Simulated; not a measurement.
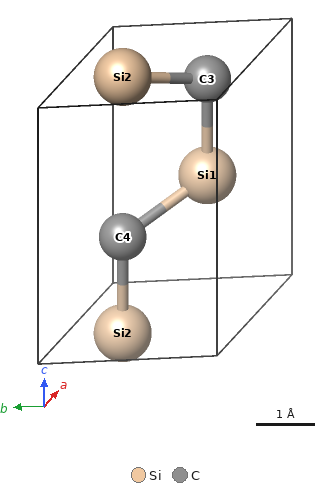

Fig. 1: The structure as given in the input (ball-and-stick view of the cell of the calculation, seen at an oblique angle; atoms are numbered from 1 in the order of the input).

# Run report: SiC, single-point calculation

SiC (P6₃mc, 4 atoms in the cell), set up with DFT, PBE, plane waves, norm-conserving potentials, spin-orbit coupling.

The structure was made by a generator, so it may or may not be a known phase.

### Input file
```yaml
crystal:
  lattice:
    - [3.1520091453, 0.0, 0.0]
    - [-1.5760045727, 2.7297199928, 0.0]
    - [0.0, 0.0, 5.1754258544]
  atoms:
    - { symbol: Si, position: [0.6666666667, 0.3333333333, 0.5045747158] }
    - { symbol: Si, position: [0.3333333333, 0.6666666667, 0.0045747158] }
    - { symbol: C, position: [0.6666666667, 0.3333333333, 0.8804252742] }
    - { symbol: C, position: [0.3333333333, 0.6666666667, 0.3804252742] }
kpoints:
  mp_grid: { grid: [12, 12, 6] }
hamiltonian:
  xc: pbe
  pseudopotentials: { kind: nc, accuracy: standard }
scf:
  occupations: { method: gaussian, width: 0.02 }
  convergence: { dr2_threshold: 0.0001 }
output:
  forces: true
  eigenvalues: true
  stress: true
magnetization:
  noncollinear: true
  spin_orbit: true
```

Run as:
```bash
dft run input.yaml --threads 1 --pin off --max-ram 2560MiB --backend cpu --events-out ev --progress --plain --runs-dir out
```

### The program's output
```
Error: inconsistent input (magnetization.spin_orbit, hamiltonian.pseudopotentials.kind): true requires a fully-relativistic hamiltonian.pseudopotentials.kind (nc_fr or paw_fr), or kind: all_electron without datasets and paw, which then solves Dirac's equation on LAPW. paw_fr resolves this project's PAW files (source: dft) by j as it reads them
```

### What the run reported

| quantity | value |
| --- | --- |
| outcome | refused by the program |
| space group (tolerance 0.01 Å) | P6₃mc (186) |
| hardware | 1 thread of AMD EPYC (Zen 3), 176 GiB of memory available, shared host |

### What went wrong

The program refused the input: “inconsistent input (magnetization.spin_orbit, hamiltonian.pseudopotentials.kind): true requires a fully-relativistic hamiltonian.pseudopotentials.kind (nc_fr or paw_fr), or kind: all_electron without datasets and paw, which then solves Dirac's equation on LAPW …”

The run behind this (4 atoms in its input) lasted 0.07 s of wall time on one thread of AMD EPYC 7R43 (Zen 3). The machine was shared, and the program was a development build.
